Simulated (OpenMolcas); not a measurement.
# GaSiH4O (SMILES [SiH3][O][GaH]): a chain of runs

Wanted: a single-point energy (ROHF/ANO-RCC-MB), then the energy (CASSCF(3,3)/ANO-RCC-VDZP), then an energy scan (CASPT2(3,3)/ANO-RCC-VDZP), then an energy scan (SC-NEVPT2(3,3)/ANO-RCC-VDZP), then the energy along one coordinate (MC-PDFT[tPBE](3,3)/ANO-RCC-VDZP) of GaSiH4O. 

The calculation is run with OpenMolcas 26.06.

## Step 1: The system as given

GaSiH4O: 7 atoms, total charge 0, spin state doublet. SMILES: `[SiH3][O][GaH]`. Geometry: relaxed at PBE0-D4/def2-TZVP. This is one conformer, not always the lowest.

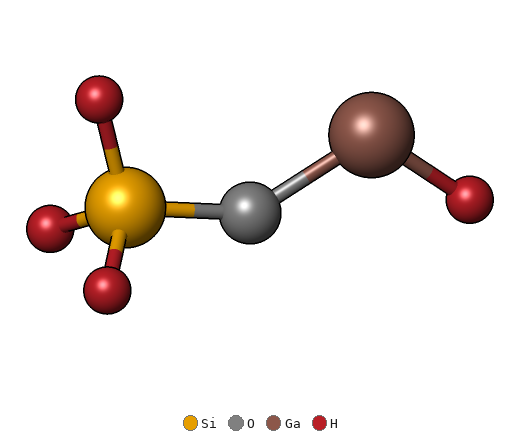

Viewed from a chosen angle; silicon amber, oxygen grey, gallium brown, hydrogen red.

## Step 2: A single-point energy at ROHF/ANO-RCC-MB (DKH2) (run 1)

Contents of geom.xyz:

```xyz
7

Si    -0.907100     0.576700    -0.244500
O      0.281700    -0.375400     0.340400
Ga     1.972300    -0.895800     0.047800
H     -2.099000    -0.248300    -0.578700
H     -0.473700     1.297400    -1.475800
H     -1.295700     1.586500     0.776300
H      2.521500    -1.941000     1.134400
```

Contents of step1.inp:

```
&GATEWAY
 Coord
 geom.xyz
 Basis
 ANO-RCC-MB
 Group
 NoSym

&SEWARD

&SCF
 UHF
 Spin
 2
 PrOrbitals
 0

&RASSCF
 FileOrb
 $Project.UnaOrb
 Spin
 2
 Nactel
 1 0 0
 Inactive
 28
 Ras2
 1
 OutOrbitals
 Canonical
 OrbListing
 Nothing
```

On the command line:

```bash
$ export MOLCAS_MEM=1860
$ pymolcas step1.inp > step1.log
```

Standard output:

```text
--- Start Module: gateway ---
[...]
--- Stop Module: gateway /rc=_RC_ALL_IS_WELL_ ---
[...]
      Basis functions           36
[...]
--- Start Module: scf ---
[...]
       Convergence after  13 Iterations
[...]
::    Total SCF energy                              -2308.7722512239
[...]
      Total spin, S                                     0.5055786755
[...]
--- Stop Module: scf /rc=_RC_ALL_IS_WELL_ ---
--- Start Module: rasscf ---
[...]
      Number of active orbitals                  1
[...]
      Spin quantum number                      0.5
[...]
      Active orbitals                            1
[...]
      Number of CSFs                             1
[...]
      Number of root(s) required                 1
[...]
      Convergence after  9 iterations
[...]
      printout of CI-coefficients larger than  0.05 for root  1
      energy=   -2308.770414
      conf/sym  1     Coeff  Weight
             1  u   1.00000 1.00000
      Natural orbitals and occupation numbers for root  1
      sym 1:   1.000000
      ************************************************************************************************************************
      *                                                    Final results                                                     *
[...]
::    RASSCF root number  1 Total energy:  -2308.77041415
[...]
      Total electronic charge=   57.000000
      Total            charge=   -0.000000
[...]
      Dipole Moment (debye):
      Origin of the operator (angstrom)=    0.9725   -0.4354    0.0150
                   X=  1.1843E+00               Y=  2.7897E-01               Z= -1.0755E+00           Total=  1.6239E+00
      Quadrupole Moment (debye*angstrom):
[...]
--- Stop Module: rasscf /rc=_RC_ALL_IS_WELL_ ---
[...]
```

Wall time 4.8 s (1 thread of Arm Neoverse V2, shared host); peak memory 0.41 GiB.

## Step 3: The energy at CASSCF(3,3)/ANO-RCC-VDZP (DKH2, RICD fitting) (run 2)

geom.xyz is that of step 2.

Contents of step2.input:

```
&GATEWAY
  Coord = geom.xyz
  Basis = ANO-RCC-MB
  Group = NoSym

&SEWARD

&RASSCF
  FileOrb = $CurrDir/step1.RasOrb
  Alter = 2
  1 26 28
  1 30 35
  Spin = 2
  Nactel = 3 0 0
  Inactive = 27
  Ras2 = 3
  OrbListing = Nothing
>>> COPY $Project.RunFile RUNFIL1
>>> COPY $Project.RasOrb INPORB

&GATEWAY
  Coord = geom.xyz
  Basis = ANO-RCC-VDZP
  Group = NoSym
  RICD

&SEWARD
>>> COPY $Project.RunFile RUNFIL2

&EXPBAS

&RASSCF
  FileOrb = $Project.ExpOrb
  Spin = 2
  Nactel = 3 0 0
  Inactive = 27
  Ras2 = 3
  OrbListing = Nothing
```

On the command line:

```bash
$ export MOLCAS_MEM=1860
$ pymolcas step2.input > step2.log
```

Standard output:

```text
[...]
      Basis functions           36
[...]
      Number of active orbitals                  3
[...]
      Spin quantum number                      0.5
[...]
      Active orbitals                            3
[...]
      Number of CSFs                             8
[...]
      Number of root(s) required                 1
[...]
      Convergence after 12 iterations
[...]
      printout of CI-coefficients larger than  0.05 for root  1
      energy=   -2308.786424
      conf/sym  111     Coeff  Weight
             1  2u0   0.99120 0.98248
             4  udu  -0.05544 0.00307
             5  02u   0.06171 0.00381
             8  0u2   0.08601 0.00740
      Natural orbitals and occupation numbers for root  1
      sym 1:   1.971347   1.001722   0.026931
      ************************************************************************************************************************
      *                                                    Final results                                                     *
[...]
::    RASSCF root number  1 Total energy:  -2308.78642418
[...]
      Basis functions           79
[...]
      Convergence after 13 iterations
[...]
      Natural orbitals and occupation numbers for root  1
      sym 1:   1.973505   1.001492   0.025003
      ************************************************************************************************************************
      *                                                    Final results                                                     *
[...]
::    RASSCF root number  1 Total energy:  -2309.00912861
[...]
      Dipole Moment (debye):
      Origin of the operator (angstrom)=    0.9725   -0.4354    0.0150
                   X=  1.9892E+00               Y= -2.8256E-01               Z= -7.9155E-01           Total=  2.1595E+00
      Quadrupole Moment (debye*angstrom):
[...]
```

Wall time 11 s (1 thread of Arm Neoverse V2, shared host); peak memory 0.41 GiB.

## Step 4: The energy along one coordinate at CASPT2(3,3)/ANO-RCC-VDZP (DKH2, RICD fitting, ipea shift 0.25 Eh, pt2 variant SS) (run 3)

Contents of step3.inp:

```
>>> COPY $CurrDir/step2.RasOrb $Project.RasOrb
>>> ForEach K in (1, 2, 3, 4, 5, 6, 7, 8, 9)
&GATEWAY
Coord=$CurrDir/point$K.xyz
Basis=ANO-RCC-VDZP
Group=NoSym
RICD
&SEWARD
&RASSCF
FileOrb=$Project.RasOrb
Spin=2
Nactel=3 0 0
Inactive=27
Ras2=3
OrbListing=Nothing
&CASPT2
Imaginary=0.2
Frozen=15
>>> EndDo
```

On the command line:

```bash
$ export MOLCAS_MEM=1860
$ pymolcas step3.inp > step3.log
```

Standard output:

```text
[...]
      Basis functions           79
[...]
      Number of active orbitals                  3
[...]
      Spin quantum number                      0.5
[...]
      Active orbitals                            3
[...]
      Number of CSFs                             8
[...]
      Number of root(s) required                 1
[...]
      Convergence after 10 iterations
[...]
      printout of CI-coefficients larger than  0.05 for root  1
      energy=   -2309.002090
      conf/sym  111     Coeff  Weight
             1  2u0   0.99432 0.98867
             8  0u2   0.07429 0.00552
      Natural orbitals and occupation numbers for root  1
      sym 1:   1.980859   1.001157   0.017984
      ************************************************************************************************************************
      *                                                    Final results                                                     *
[...]
::    RASSCF root number  1 Total energy:  -2309.00208977
[...]
::    CASPT2 Root  1     Total energy:  -2309.54992343
[...]
      Convergence after 10 iterations
[...]
      Natural orbitals and occupation numbers for root  1
      sym 1:   1.973485   1.001493   0.025023
      ************************************************************************************************************************
      *                                                    Final results                                                     *
[...]
      Convergence after 12 iterations
[...]
      Convergence after 10 iterations
[...]
      Convergence after  9 iterations
[...]
::    RASSCF root number  1 Total energy:  -2308.97563154
[...]
::    CASPT2 Root  1     Total energy:  -2309.51274283
[...]
      Convergence after  6 iterations
[...]
::    RASSCF root number  1 Total energy:  -2308.97585218
[...]
::    CASPT2 Root  1     Total energy:  -2309.51257971
[...]
```

Wall time 65 s (1 thread of Arm Neoverse V2, shared host); peak memory 0.25 GiB.

The scan, from its lowest point:

| H7–Ga3 (Å) | energy (kJ/mol) |
| --- | --- |
| 1.444 | 11.8 |
| 1.605 | 0.0 |
| 1.765 | 15.3 |
| 2.006 | 54.1 |
| 2.327 | 94.6 |
| 2.728 | 110.0 |
| 3.209 | 110.2 |
| 3.851 | 109.4 |
| 4.814 | 109.9 |

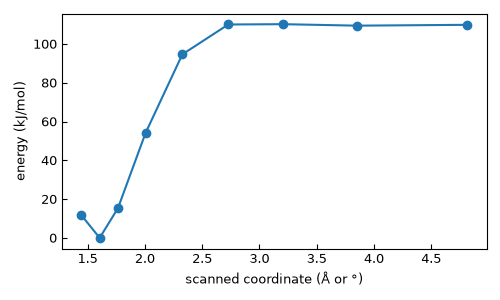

Energy along the scan.

## Step 5: An energy scan at SC-NEVPT2(3,3)/ANO-RCC-VDZP (DKH2, RICD fitting, pt2 variant SC-NEVPT2) (run 4)

Contents of step4.input:

```
* GaH4OSi NEVPT2
>>> COPY $CurrDir/step2.RasOrb $Project.RasOrb
>>> ForEach K in (1, 2, 3, 4, 5, 6, 7, 8, 9)

&gateway
  coord=$CurrDir/point$K.xyz
  basis=ANO-RCC-VDZP
  group=NoSym
  ricd

&seward

&rasscf
  fileorb=$Project.RasOrb
  spin=2
  nactel=3 0 0
  inactive=27
  ras2=3
  orblisting=Nothing

&caspt2
  sc-nevpt2
  frozen=15
>>> EndDo
```

On the command line:

```bash
$ export MOLCAS_MEM=1860
$ pymolcas step4.input > step4.log
```

Standard output:

```text
[...]
      Basis functions           79
[...]
      Number of active orbitals                  3
[...]
      Spin quantum number                      0.5
[...]
      Active orbitals                            3
[...]
      Number of CSFs                             8
[...]
      Number of root(s) required                 1
[...]
      Convergence after 10 iterations
[...]
      printout of CI-coefficients larger than  0.05 for root  1
      energy=   -2309.002090
      conf/sym  111     Coeff  Weight
             1  2u0   0.99432 0.98867
             8  0u2   0.07429 0.00552
      Natural orbitals and occupation numbers for root  1
      sym 1:   1.980859   1.001157   0.017984
      ************************************************************************************************************************
      *                                                    Final results                                                     *
[...]
::    RASSCF root number  1 Total energy:  -2309.00208977
[...]
::    SC-NEVPT2 Root  1     Total energy:  -2309.54526444
[...]
      Convergence after 10 iterations
[...]
      Natural orbitals and occupation numbers for root  1
      sym 1:   1.973485   1.001493   0.025023
      ************************************************************************************************************************
      *                                                    Final results                                                     *
[...]
      Convergence after 12 iterations
[...]
      Convergence after 10 iterations
[...]
      Convergence after  9 iterations
[...]
::    RASSCF root number  1 Total energy:  -2308.97563154
[...]
::    SC-NEVPT2 Root  1     Total energy:  -2309.51006379
[...]
      Convergence after  6 iterations
[...]
::    RASSCF root number  1 Total energy:  -2308.97585218
[...]
::    SC-NEVPT2 Root  1     Total energy:  -2309.50992783
[...]
```

Wall time 62 s (1 thread of Arm Neoverse V2, shared host); peak memory 0.25 GiB.

The scan, from its lowest point:

| H7–Ga3 (Å) | energy (kJ/mol) |
| --- | --- |
| 1.444 | 13.5 |
| 1.605 | 0.0 |
| 1.765 | 14.1 |
| 2.006 | 51.4 |
| 2.327 | 90.9 |
| 2.728 | 106.6 |
| 3.209 | 106.8 |
| 3.851 | 105.9 |
| 4.814 | 106.3 |

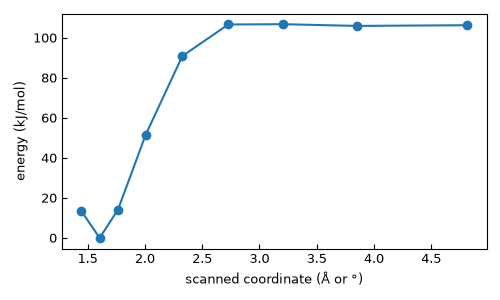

Energy along the scan.

## Step 6: An energy scan at MC-PDFT[tPBE](3,3)/ANO-RCC-VDZP (DKH2, RICD fitting) (run 5)

Contents of step5.inp:

```
* GaH4OSi MC-PDFT
>>> COPY $CurrDir/step2.RasOrb $Project.RasOrb
>>> ForEach K in (1, 2, 3, 4, 5, 6, 7, 8, 9)

&GATEWAY
 COORD=$CurrDir/point$K.xyz
 BASIS=ANO-RCC-VDZP
 GROUP=NoSym
 RICD

&SEWARD

&RASSCF
 FILEORB=$Project.RasOrb
 SPIN=2
 NACTEL=3 0 0
 INACTIVE=27
 RAS2=3
 ORBLISTING=Nothing

&MCPDFT
 KSDFT=T:PBE
>>> EndDo
```

On the command line:

```bash
$ export MOLCAS_MEM=1860
$ pymolcas step5.inp > step5.log
```

Standard output:

```text
[...]
      Basis functions           79
[...]
      Number of active orbitals                  3
[...]
      Spin quantum number                      0.5
[...]
      Active orbitals                            3
[...]
      Number of CSFs                             8
[...]
      Number of root(s) required                 1
[...]
      Convergence after 10 iterations
[...]
      printout of CI-coefficients larger than  0.05 for root  1
      energy=   -2309.002090
      conf/sym  111     Coeff  Weight
             1  2u0   0.99432 0.98867
             8  0u2   0.07429 0.00552
      Natural orbitals and occupation numbers for root  1
      sym 1:   1.980859   1.001157   0.017984
      ************************************************************************************************************************
      *                                                    Final results                                                     *
[...]
::    RASSCF root number  1 Total energy:  -2309.00208977
[...]
::    MCPDFT root number  1 Total energy:  -2311.09507667
[...]
      Convergence after 10 iterations
[...]
      Natural orbitals and occupation numbers for root  1
      sym 1:   1.973485   1.001493   0.025023
      ************************************************************************************************************************
      *                                                    Final results                                                     *
[...]
      Convergence after 12 iterations
[...]
      Convergence after 10 iterations
[...]
      Convergence after  9 iterations
[...]
::    RASSCF root number  1 Total energy:  -2308.97563154
[...]
::    MCPDFT root number  1 Total energy:  -2311.06591822
[...]
      Convergence after  6 iterations
[...]
::    RASSCF root number  1 Total energy:  -2308.97585218
[...]
::    MCPDFT root number  1 Total energy:  -2311.06625087
[...]
```

Run time: 67 s. Hardware: 1 thread of Arm Neoverse V2, shared host; peak memory 0.25 GiB.

The scan, from its lowest point:

| H7–Ga3 (Å) | energy (kJ/mol) |
| --- | --- |
| 1.444 | 15.6 |
| 1.605 | 0.0 |
| 1.765 | 10.7 |
| 2.006 | 43.1 |
| 2.327 | 79.7 |
| 2.728 | 95.2 |
| 3.209 | 94.5 |
| 3.851 | 92.2 |
| 4.814 | 91.3 |

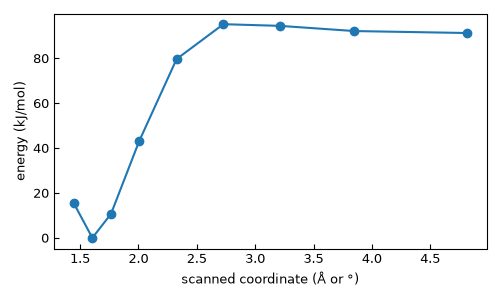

Energy along the scan.

## Step 7: Results

```
                                                         quantity           value
                             run 1, ROHF/ANO-RCC-MB: total energy  -2308.77041 Eh
                            run 1, ROHF/ANO-RCC-MB: dipole moment          1.62 D
                    run 2, CASSCF(3,3)/ANO-RCC-VDZP: total energy  -2309.00913 Eh
  run 2, CASSCF(3,3)/ANO-RCC-VDZP: dipole moment (CASSCF density)          2.16 D
       run 3, CASPT2(3,3)/ANO-RCC-VDZP: lowest energy of the scan  -2309.55442 Eh
    run 4, SC-NEVPT2(3,3)/ANO-RCC-VDZP: lowest energy of the scan  -2309.55040 Eh
run 5, MC-PDFT[tPBE](3,3)/ANO-RCC-VDZP: lowest energy of the scan  -2311.10102 Eh
```

**Reading.** Mulliken charges (run 1, ROHF/ANO-RCC-MB) run from -0.90 on O2 to +0.68 on Si1; they depend strongly on the basis.
